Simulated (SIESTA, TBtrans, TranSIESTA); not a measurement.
# Green-function transport: two Pb(111) faces with their outer planes 3.7 Å apart, part 3 of 3

Wanted: T(E) and the current-voltage curve of two Pb(111) faces with their outer planes 3.7 Å apart. The current runs along the third cell vector; the first and last atoms are layers of the leads.

SIESTA 5.4.2, TranSIESTA 5.4.2 and TBtrans 5.4.2; PBEsol, numerical atomic orbitals (DZP), PseudoDojo norm-conserving files converted to PSML; Green functions with half-infinite leads (the session's first sound run).

So far, transmission at the Fermi level: step 4 (transmission at zero bias) 0.844. Also open channels of the lead: step 4 1.23.

**6. Transmission and current under bias**

This step: PBEsol, numerical atomic orbitals (DZP), PseudoDojo norm-conserving files converted to PSML; open system by non-equilibrium Green functions (TBtrans 5.4.2).

The transmission is formed anew from the Hamiltonian under bias, and the current is its integral weighted by the difference of the leads' Fermi functions.

The input, TBT.fdf:

```
TS.Voltage 0.2 eV
%block TBT.k
  14 0 0 0.0
  0 14 0 0.0
  0 0 1 0.0
%endblock TBT.k
%block TBT.Contour.line
  from -1.02 eV to 1.02 eV
  delta 0.04 eV
  method mid-rule
%endblock TBT.Contour.line
TBT.T.Bulk true
TBT.DOS.Gf true
TBT.T.Eig 0
TBT.Elecs.Eta 0.0001 eV
%include DEV.fdf
```

The run is started by

```console
OMP_NUM_THREADS=1 mpirun -n 4 tbtrans TBT.fdf > main.tbt0.2.out
```

The program printed:

```text
[set-up: chosen lines alone; mixer, timer, moment and ruler lines and repeats of a warning are left out throughout]
                           *  WELCOME TO TBtrans  *
reinit: Reading from file TBT.fdf
reinit: System Label: DEV
tbt: Number of transport k-points = 100
tbt: Electronic temperature (reference)             =  300.0000 K
tbt: Voltage                                        =    0.2000 Volts
tbt:           >> Electrodes <<
tbt: >> Left
tbt:   Chemical shift                               =    0.100000 eV
tbt:   Electronic temperature                       =  300.000000 K
tbt:   Electrode self-energy imaginary Eta          =  0.1000E-03 eV
tbt: >> Right
tbt:   Chemical shift                               =   -0.100000 eV
tbt:   Electronic temperature                       =  300.000000 K
tbt:   Electrode self-energy imaginary Eta          =  0.1000E-03 eV
ts:              >> TBtrans contour <<
 Left principal cell is perfect!
 Right principal cell is perfect!
Region (6): [A]-device
  [ 4 -- 9 ]
  [ 1 -- 3 ]
  [ 4 -- 5 ]
  [ 10 -- 12 ]
  [ 8 -- 9 ]
Region (4): [TRI] device region
tbt: [memory] sum of electrode and sparse: 4.567 MB
tbt: Estimated file size of DEV.TBT.nc: 4.268 MB
[...]
Currents (ensure entire Fermi function window):
Left -> Right, V [V] / I [A]: 0.200000     V / 0.639792E-05 A
Left -> Right, V [V] / P [W]: 0.200000     V / -.630328E-06 W
```

Wall time 24 s (4 MPI ranks of Arm Neoverse V2, shared host); peak memory 0.17 GiB.

This step gave:

- transmission at the Fermi level: 0.8353
- current: 1.28e-5 A, both spins

One spin; bias 0.2 V. Transmission against energy, zero at the mean Fermi level:

| energy (eV) | transmission |
| --- | --- |
| -1.000 | 0.645 |
| -0.920 | 0.693 |
| -0.800 | 0.712 |
| -0.720 | 0.709 |
| -0.600 | 0.758 |
| -0.520 | 0.736 |
| -0.440 | 0.777 |
| -0.400 | 0.773 |
| -0.320 | 0.749 |
| -0.200 | 0.775 |
| -0.120 | 0.800 |
| 0.000 | 0.835 |
| 0.120 | 0.833 |
| 0.200 | 0.847 |
| 0.320 | 0.905 |
| 0.400 | 0.910 |
| 0.480 | 0.923 |
| 0.520 | 0.936 |
| 0.600 | 0.923 |
| 0.720 | 0.875 |
| 0.800 | 0.884 |
| 0.880 | 0.924 |
| 1.000 | 1.01 |

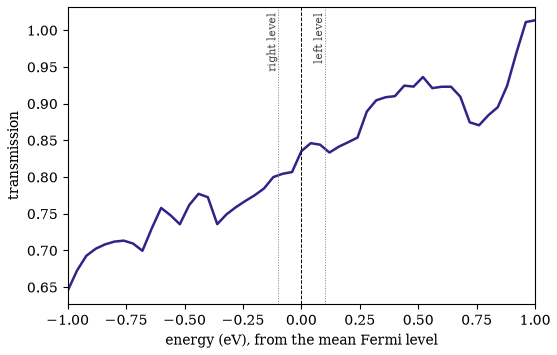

Transmission, plotted against energy.

The current is 12.8 μA for both spins, so I/V is 0.826 G0. TBtrans prints one spin, half of that. By hand: Landauer's sum over the window from -0.1 to 0.1 eV: T at five even points is 0.802, 0.806, 0.835, 0.846, 0.839, Simpson's rule gives a mean of 0.827, and I ≈ 77.48 µS × 0.827 × 0.2 V = 12.8 μA, with sharp Fermi edges.

**7. Self-consistent junction under bias**

This step: PBEsol, numerical atomic orbitals (DZP), PseudoDojo norm-conserving files converted to PSML; open system by non-equilibrium Green functions (TranSIESTA 5.4.2).

The bias moves on to 0.4 V from the last converged density.

The input, DEV.fdf:

```
SystemLabel DEV
NumberOfAtoms 12
NumberOfSpecies 1
%block ChemicalSpeciesLabel
  1 82 Pb
%endblock ChemicalSpeciesLabel
LatticeConstant 1.0 Ang
%block LatticeVectors
  3.556747 0.000000 0.000000
  1.778374 3.080233 0.000000
  0.000000 0.000000 35.644790
%endblock LatticeVectors
AtomicCoordinatesFormat Ang
%block AtomicCoordinatesAndAtomicSpecies
  0.000000 0.000000 1.452036 1
  1.778374 1.026744 4.356108 1
  3.556747 2.053489 7.260180 1
  0.000000 0.000000 10.164251 1
  1.778374 1.026744 13.068323 1
  3.556747 2.053489 15.972395 1
  0.000000 0.000000 19.672395 1
  1.778374 1.026744 22.576467 1
  3.556747 2.053489 25.480539 1
  0.000000 0.000000 28.384611 1
  1.778374 1.026744 31.288683 1
  3.556747 2.053489 34.192754 1
%endblock AtomicCoordinatesAndAtomicSpecies
XC.Functional GGA
XC.Authors PBEsol
PAO.BasisSize DZP
PAO.EnergyShift 0.01 Ry
PAO.SplitNorm 0.15
Mesh.Cutoff 250 Ry
ElectronicTemperature 300 K
Spin non-polarized
MaxSCFIterations 120
SCF.MustConverge true
SCF.DM.Tolerance 0.002
SCF.H.Tolerance 0.03 eV
TS.SCF.DM.Tolerance 0.0001
TS.SCF.H.Tolerance 3.675e-04 Ry
SCF.Mixer.Method Pulay
SCF.Mixer.Weight 0.05
SCF.Mixer.History 4
WriteMullikenPop 1
%block kgrid.MonkhorstPack
  8 0 0 0.0
  0 8 0 0.0
  0 0 2 0.0
%endblock kgrid.MonkhorstPack
%block TS.Elecs
  Left
  Right
%endblock TS.Elecs
%block TS.Elec.Left
  HS ELEC.TSHS
  DM-init bulk
  chemical-potential Left
  semi-inf-direction -A3
  electrode-position 1
  bulk true
  Eta 0.0001 eV
  Out-of-core true
  tbt.Out-of-core false
%endblock TS.Elec.Left
%block TS.Elec.Right
  HS ELEC.TSHS
  DM-init bulk
  chemical-potential Right
  semi-inf-direction +A3
  electrode-position end -1
  bulk true
  Eta 0.0001 eV
  Out-of-core true
  tbt.Out-of-core false
%endblock TS.Elec.Right
%block TS.ChemPots
  Left
  Right
%endblock TS.ChemPots
%block TS.ChemPot.Left
  mu V/2
  contour.eq
    begin
      C-Left
      T-Left
    end
%endblock TS.ChemPot.Left
%block TS.Contour.C-Left
  part circle
  from -40.0 eV + V/2 to -10 kT + V/2
  points 25
  method g-legendre
%endblock TS.Contour.C-Left
%block TS.Contour.T-Left
  part tail
  from prev to inf
  points 10
  method g-fermi
%endblock TS.Contour.T-Left
%block TS.ChemPot.Right
  mu -V/2
  contour.eq
    begin
      C-Right
      T-Right
    end
%endblock TS.ChemPot.Right
%block TS.Contour.C-Right
  part circle
  from -40.0 eV - V/2 to -10 kT - V/2
  points 25
  method g-legendre
%endblock TS.Contour.C-Right
%block TS.Contour.T-Right
  part tail
  from prev to inf
  points 10
  method g-fermi
%endblock TS.Contour.T-Right
TS.Elecs.Neglect.Principal true
TS.Contours.Eq.Pole 2.5 eV
%block TS.Contours.nEq
  neq
%endblock TS.Contours.nEq
%block TS.Contour.nEq.neq
  part line
  from -|V|/2 - 5 kT to |V|/2 + 5 kT
  delta 0.02 eV
  method mid-rule
%endblock TS.Contour.nEq.neq
Diag.ParallelOverK true
SaveElectrostaticPotential true
DM.UseSaveDM true
SolutionMethod transiesta
TS.Voltage 0.4 eV
TS.SCF.dQ.Converge false
TS.Contours.nEq.Eta 0.005 eV
```

The run is started by

```console
OMP_NUM_THREADS=1 mpirun -n 4 siesta DEV.fdf > main.scf0.4.out
```

The program printed:

```text
[set-up: chosen lines alone; mixer, timer, moment and ruler lines and repeats of a warning are left out throughout]
                           *  WELCOME TO SIESTA  *
reinit: Reading from file DEV.fdf
reinit: System Label: DEV
Semicore shell(s) with 10 electrons included in the valence for Pb
# WARNING: This information might be incomplete!
siesta: System type = bulk
initatomlists: Number of atoms, orbitals, and projectors:     12   216   216
redata: Spin configuration                          = none
redata: Mesh Cutoff                                 =   250.0000 Ry
redata: Max. number of SCF Iter                     =      120
Total number of electrons:   168.000000
siesta: k-grid: Number of k-points = 77
Electrode: Left has very few k-points in the semi-infinite direction, at least 20 is recommended.
ts: Voltage                                         =    0.4000 Volts
ts: Electronic temperature                          =  300.000000 K
ts: Solution method                                 =    BTD
ts:           >> Electrodes <<
ts: >> Left
ts:   Semi-infinite direction for electrode         = negative wrt. E3
ts:   Chemical shift                                =    0.200000 eV
ts:   Electronic temperature                        =  300.000000 K
ts:   Bulk H, S in electrode region                 =    T
ts: >> Right
ts:   Semi-infinite direction for electrode         = positive wrt. E3
ts:   Chemical shift                                =   -0.200000 eV
ts:   Electronic temperature                        =  300.000000 K
ts:   Bulk H, S in electrode region                 =    T
ts:            >> Residual contour <<
ts:    Number of poles                              =   16
ts:    Number of poles                              =   16
ts:          >> Equilibrium contour <<
ts:         >> non-Equilibrium contour <<
 Left principal cell is perfect!
 Right principal cell is perfect!
Attempting to read DM, EDM from TSDE file... Succeeded...
                     *  WELCOME TO TRANSIESTA  *
InitMesh: MESH = 30 x 30 x 360 = 324000
InitMesh: Mesh cutoff (required, used) =   250.000   262.167 Ry
[...]
transiesta: Charge distribution, target =    168.00000
Total charge                  [Q]  :    168.00092
Device                        [D]  :     83.44701
Left                          [E1] :    41.44341
Left                 / device [C1] :     0.55142
Right                         [E2] :    41.44341
Right                / device [C2] :     0.55909
Other                         [O]  :      0.55659
Excess charge                [dQ]  :  9.20454E-04
ts-q:         D        E1        C1        E2        C2         dQ
ts-q:    83.458    41.443     0.691    41.443     0.256 -0.151E+00
[...]
iscf     Eharris(eV)        E_KS(eV)     FreeEng(eV)     dDmax    Ef(eV) dHmax(eV)
ts-scf:    1   -26187.717514   -26199.487812   -26199.487812  0.099603 -3.771705 19.430442
ts-q:   162.825    41.443  -156.479    41.443     0.912 -0.773E+02
ts-scf:    2   417022.848520   110842.774905   110842.774905169.009373 -3.771705**********
[... further lines left out ...]
ts-scf:  118   -22889.849529   -22569.347081   -22569.347081 20.752907 -3.771705458.157255
ts-q:    69.997    41.443     0.123    41.443     0.452 -0.140E+02
ts-scf:  119   -20687.656716   -22847.215354   -22847.215354374.512357 -3.771705376.285414
ts-q:    71.434    41.443     0.193    41.443     0.420 -0.125E+02
ts-scf:  120   -23732.992378   -23236.147863   -23236.147863 74.411226 -3.771705292.370967
SCF_NOT_CONV: SCF did not converge in maximum number of steps (required).
[...]
Stopping Program from Node:    0
```

Elapsed: 6.4 min, on 4 MPI ranks; peak memory 0.82 GiB.

No converged result was reached; the numbers in the log don't describe the system.

Under bias the cycle did not settle; smaller steps in voltage or gentler mixing are the usual cure. The sweep ends here.

**8. Results**

| Property | Result |
| --- | --- |
| conductance, first run | 0.843 G₀ |

The zero-bias conductance is 0.843 G0; for this first case no current-voltage curve was obtained, because fewer than two biased runs ended. The junction passes 68 % of what the lead's channels allow. The geometry stands as built, unrelaxed. The transverse mesh and the energy step were not refined, so the conductance is not shown to be converged. TranSIESTA warns that the electrodes have fewer than the 20 k-points along the current that it recommends. Spin-orbit coupling is left out.

[Logs are printed without paths, hosts, clocks, repeated set-up lines and the standing remarks that a program may print on its own settings, such as how far it seeks lower states.]

[Hosts, paths, dates, database ids (printed as entryN), source tags and the programs' standing remarks are cut or masked in the printed files.]

[The hand estimate by Mott's formula is printed only where it lies within 25 % of the full integral.]
